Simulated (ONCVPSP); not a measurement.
Run report: Bi, pseudopotential generation

- system: bismuth (Bi, Z = 83), core [Xe], reference valence 4f14 5d10 6s2 6p3, valence charge 29.
- method: ONCV potential, PW91, scalar-relativistic, made with ONCVPSP 4.0.1

**Input file**
```
# ATOM AND REFERENCE CONFIGURATION
# atsym  z   nc   nv     iexc    psfile
  Bi 83.00   11    4  -109134      upf
#
#   n    l    f
    1    0    2.00
    2    0    2.00
    2    1    6.00
    3    0    2.00
    3    1    6.00
    3    2   10.00
    4    0    2.00
    4    1    6.00
    4    2   10.00
    5    0    2.00
    5    1    6.00
    4    3   14.00
    5    2   10.00
    6    0    2.00
    6    1    3.00
#
# PSEUDOPOTENTIAL AND OPTIMIZATION
# lmax
    3
#
#   l,   rc,      ep,       ncon, nbas, qcut
    0    2.00    0.00    3    6    2.60
    1    2.50    0.00    4    7    3.10
    2    0.55    0.00    4    7   16.70
    3    0.80    0.00    4    7   19.20
#
# LOCAL POTENTIAL
# lloc, lpopt,  rc(5),   dvloc0
    4    5    0.40   -1.00
#
# VANDERBILT-KLEINMAN-BYLANDER PROJECTORs
# l, nproj, debl
    0    2    1.40
    1    2    2.30
    2    2    1.10
    3    2    2.80
#
# MODEL CORE CHARGE
# icmod, fcfact, rcfact
    2    0.25    0.65
#
# LOG DERIVATIVE ANALYSIS
# epsh1, epsh2, depsh
   -7.00    5.00    0.04
#
# OUTPUT GRID
# rlmax, drl
    6.00    0.01
#
# TEST CONFIGURATIONS
# ncnf
    4
# nvcnf
#   n    l    f
    4
    4    3   14.00
    5    2   10.00
    6    0    2.00
    6    1    2.00
#
    4
    4    3   14.00
    5    2   10.00
    6    0    2.00
    6    1    1.00
#
    4
    4    3   14.00
    5    2   10.00
    6    0    2.00
    6    1    0.00
#
    4
    4    3   14.00
    5    2    9.00
    6    0    2.00
    6    1    4.00
#
```

Run as:
```bash
oncvpsp.x < Bi.dat > Bi.out
```

**The program's output (extracts)**
```
ONCVPSP  (Optimized Norm-Conservinng Vanderbilt PSeudopotential)
scalar-relativistic version 4.0.1

#   n    l    f        energy (Ha)
    1    0    2.00    -3.3330114E+03
    2    0    2.00    -5.9884681E+02
    2    1    6.00    -5.1214824E+02
    3    0    2.00    -1.4455408E+02
    3    1    6.00    -1.1979282E+02
    3    2   10.00    -9.4956460E+01
    4    0    2.00    -3.3178054E+01
    4    1    6.00    -2.5067285E+01
    4    2   10.00    -1.5807231E+01
    5    0    2.00    -5.8018146E+00
    5    1    6.00    -3.5244294E+00
    4    3   14.00    -5.6111212E+00
    5    2   10.00    -9.9636345E-01
    6    0    2.00    -5.3470983E-01
    6    1    3.00    -1.6984782E-01

Reference configufation results
  iterations    24
  all-electron total energy (Ha)   -2.15327056D+04

Begin loop to  construct optimized pseudo wave functions
and semi-local pseudopoentials for all angular momenta

   Wellstate for l =  0  n =  7
     eigenvalue =   0.8653
     asymptotic potential =   1.3653
     half-point radius =  3.3937

Calculating optimized projector #   1

 for l=   0

    Fraction of norm inside rc  0.456080
    Optimizing pswf for qcut=   2.60 a_B^-1,  ecut=   3.39 Ha
    Residual kinetic energy error=  2.23D-02 Ha

    Energy error per electron        Cutoff
         Ha          eV             Ha
         0.01000     0.27211        5.55
         0.00100     0.02721       20.79
         0.00010     0.00272       35.68
         0.00001     0.00027       80.90

Calculating optimized projector #   2

 for l=   0

    Fraction of norm inside rc  0.198391
    Optimizing pswf for qcut=   2.60 a_B^-1,  ecut=   3.39 Ha
    Residual kinetic energy error=  8.25D-02 Ha

    Energy error per electron        Cutoff
         Ha          eV             Ha
         0.01000     0.27211        7.02
         0.00100     0.02721       19.64
         0.00010     0.00272       34.93
         0.00001     0.00027       79.31

   Wellstate for l =  1  n =  8
     eigenvalue =   2.1302
     asymptotic potential =   2.6302
     half-point radius =  4.3185

Calculating optimized projector #   1

 for l=   1

    Fraction of norm inside rc  0.362250
    Optimizing pswf for qcut=   3.11 a_B^-1,  ecut=   4.83 Ha
    Residual kinetic energy error=  1.43D-03 Ha

    Energy error per electron        Cutoff
         Ha          eV             Ha
         0.01000     0.27211        1.65
         0.00100     0.02721        5.53
         0.00010     0.00272       19.46
         0.00001     0.00027       23.72

Calculating optimized projector #   2

 for l=   1

    Fraction of norm inside rc  0.152868
    Optimizing pswf for qcut=   3.11 a_B^-1,  ecut=   4.83 Ha
    Residual kinetic energy error=  4.63D-02 Ha

    Energy error per electron        Cutoff
         Ha          eV             Ha
         0.01000     0.27211        6.18
         0.00100     0.02721       16.34
         0.00010     0.00272       27.03
         0.00001     0.00027       30.94

   Wellstate for l =  2  n =  6
     eigenvalue =   0.1036
     asymptotic potential =   0.6036
     half-point radius = 12.2948

Calculating optimized projector #   1

 for l=   2

    Fraction of norm inside rc  0.054741
    Optimizing pswf for qcut=  16.69 a_B^-1,  ecut= 139.29 Ha
    Residual kinetic energy error=  2.66D-02 Ha
 ERROR pspot:  first pseudo wave function has node,          program will stop
 ERROR pspot: try changing psp parameters for this l
```

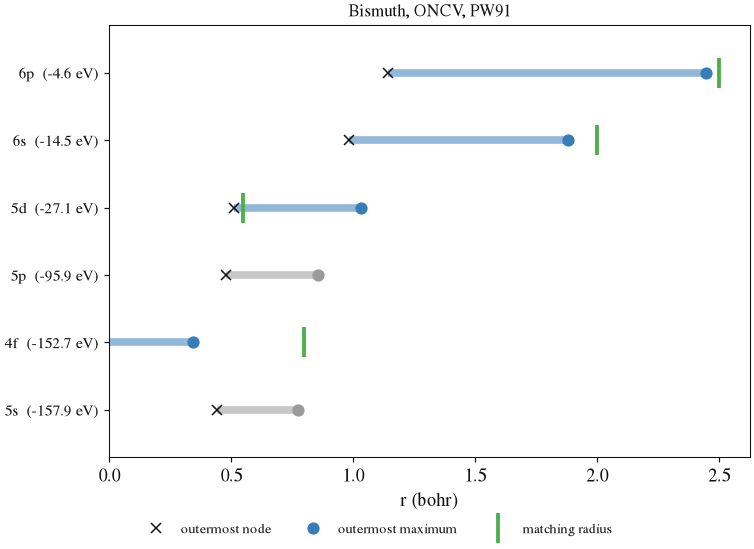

**Figure 1.** Outer shells of the all-electron reference atom: each bar runs from the outermost node (or the nucleus) to the outermost maximum of u(r); the tick is the radius chosen for the pseudo-wave. Shells without a tick have no pseudo-wave of their own. Levels, nodes and maxima are from ld1.x, scalar-relativistic.

- Radii against the shells: 4f: 0.80 bohr, outside the maximum; 5d: 0.55 bohr, between node and maximum; 6s: 2.00 bohr, outside the maximum; 6p: 2.50 bohr, outside the maximum.

**Outcome**

| quantity | value |
| --- | --- |
| outcome | ended with an error |
| hardware | 1 CPU thread, shared host |
| wall time | 1.4 s |

**Diagnosis**

The generator stopped with the message “ERROR pspot: first pseudo wave function has node, program will stop”. In words: the optimised pseudo-wave of the first projector has a node, so the radial equation cannot be inverted for a potential. It was at work on the d channel when it stopped.
